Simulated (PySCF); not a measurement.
## Electronic structure of C4H3Cl3FO (doublet) in real space

Input file:

```
{"job": {"kind": "epr", "basis": "pcH-1"}, "charge": 0, "multiplicity": 2}
O     -0.465655    -0.573576     2.466309
C     -0.819795    -0.690169     1.346102
C     -0.190862    -0.474146     0.016138
C     -1.064009     0.509892    -0.787649
F     -2.248571    -0.089331    -1.095869
C      1.271618     0.004709     0.102811
Cl     2.238640    -1.157958     1.031467
Cl     1.366390     1.595377     0.879908
Cl     1.988449     0.130921    -1.538402
H     -0.208390    -1.437967    -0.507641
H     -0.575133     0.771897    -1.730629
H     -1.291484     1.409666    -0.208572
```

Run with:

```sh
OMP_NUM_THREADS=1 python probes_run.py task.json out
```

Geometry: GFN2-xTB.

Level of theory: UKS B3LYP, pcH-1 on C Cl F H O, non-relativistic, mean-field spin-orbit, GIAO (PySCF 2.14.0, density-fitted response routines).

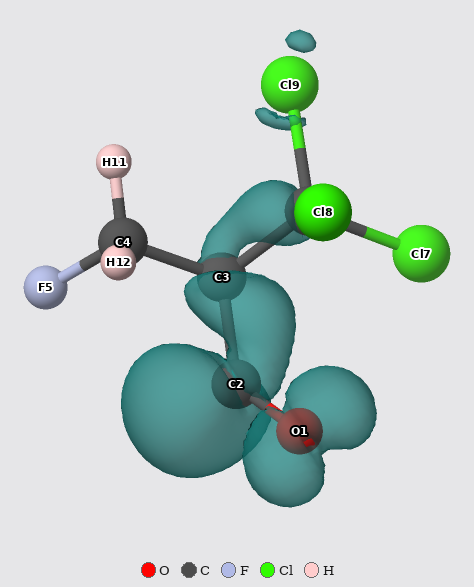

Figure 1. Isosurface of the spin density at +0.02 e/Å³ (teal), seen across its widest extent.

**Where is the unpaired spin?**

The unpaired spin (1 electron) lies mostly on C2 (about 0.5), O1 (about 0.3) and C3 (about 0.1), in electrons by Hirshfeld's partition.

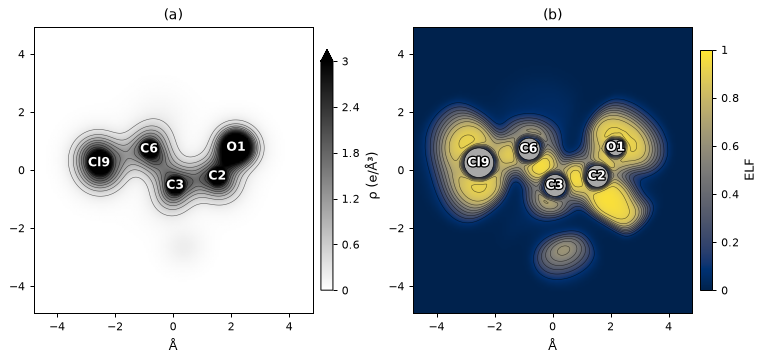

Figure 2. (a) electron density; (b) electron localisation function on the plane of atoms C2, C3 and C6. Grey discs cover the atomic cores in the ELF map.

**What do the fields say about this system?**

The section cuts through O, C and Cl sites. C–O (1.18 Å): ρ is about 3.5 e/Å³ halfway; the ELF peaks at about 0.85 between the atoms (a multiple bond). C–C (1.49 Å): ρ is about 1.7 e/Å³ halfway; the ELF peaks at about 0.95 between the atoms, as expected for localised, covalent bonding. C–Cl (1.80 Å): ρ at the midpoint is about 1.3 e/Å³; the ELF peaks at about 0.90 between the atoms: localised, covalent bonding. C–C (1.54 Å): ρ is about 1.6 e/Å³ halfway; the ELF peaks at about 0.95 between the atoms, as expected for a shared electron pair. The ELF also peaks beside C2, Cl9 and O1, away from the bonds: non-bonding electrons, paired or unpaired.

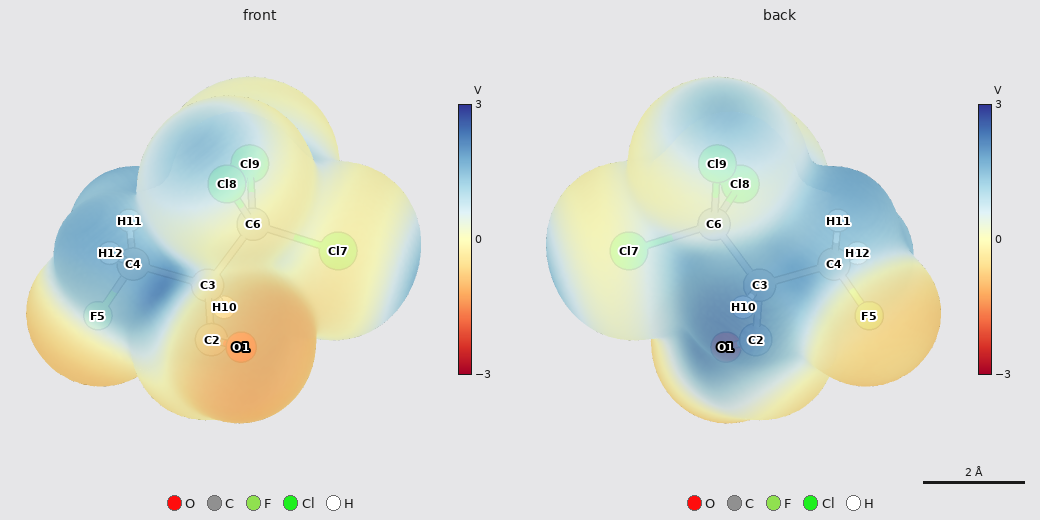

Figure 3. The molecular electrostatic potential painted on the density surface at 0.004 e/bohr³, seen from the front and from behind; the colour scale runs from red (negative) to blue (positive).

**Which sites attract a positive test charge, and which a negative one?**

A positive charge is drawn to the negative regions and a negative charge to the positive ones. The most negative region (about −1.1 V) lies over O1, the most positive (about +2.1 V) over C2 and H10. Cl7 shows a σ-hole: about +1.4 V at the tip opposite its bond, against about 0.0 V on its flanks. Cl8 shows a σ-hole: about +1.5 V at the tip opposite its bond, against about +0.4 V on its flanks. Cl9 shows a σ-hole: about +1.5 V at the tip opposite its bond, against about +0.4 V on its flanks. O1 is a likely acceptor of a hydrogen bond.

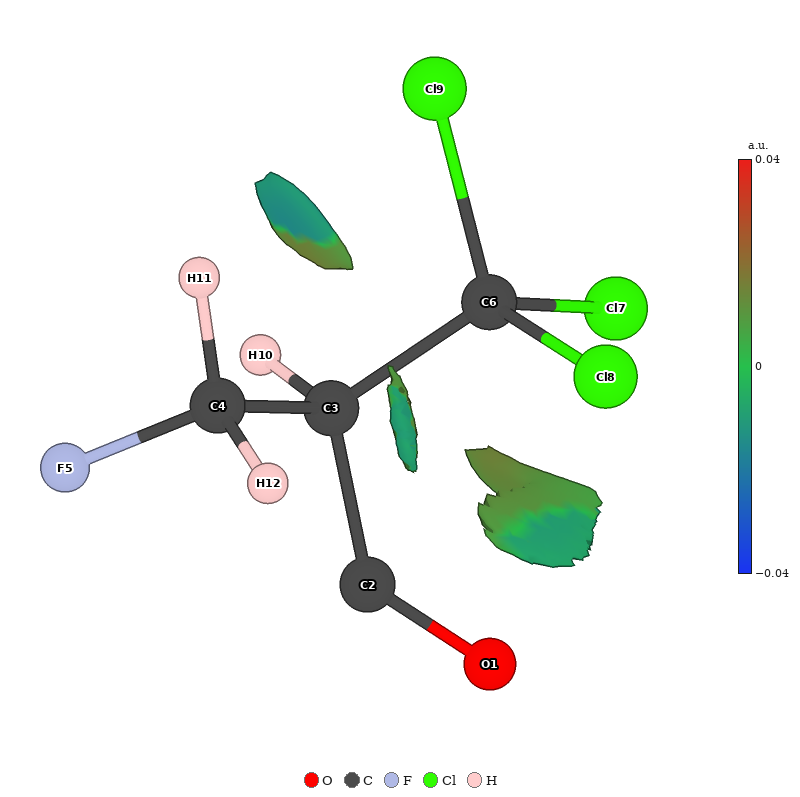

Figure 4. Non-covalent interaction (NCI) plot: the surface where the reduced density gradient is 0.5, for densities under 0.05 a.u., coloured by sign(λ₂)ρ; seen at a tilt.

**Identify the weak interactions.**

- Between Cl7 on one side and C2 and O1 on the other: a weak contact, attractive (blue-green) on one side and crowded (olive to red) on the other
- Between H11 and C4 on one side and Cl9 on the other: a weak contact, attractive (blue-green) on one side and crowded (olive to red) on the other
- Near H12, C4 and Cl8: mostly steric crowding (olive to red)

Cost: the PySCF run behind this (12 atoms in its input) took 2.1 min of wall time on one thread of Arm Neoverse V2, with a peak memory of 1.1 GiB. The host was shared, so the time is rough.
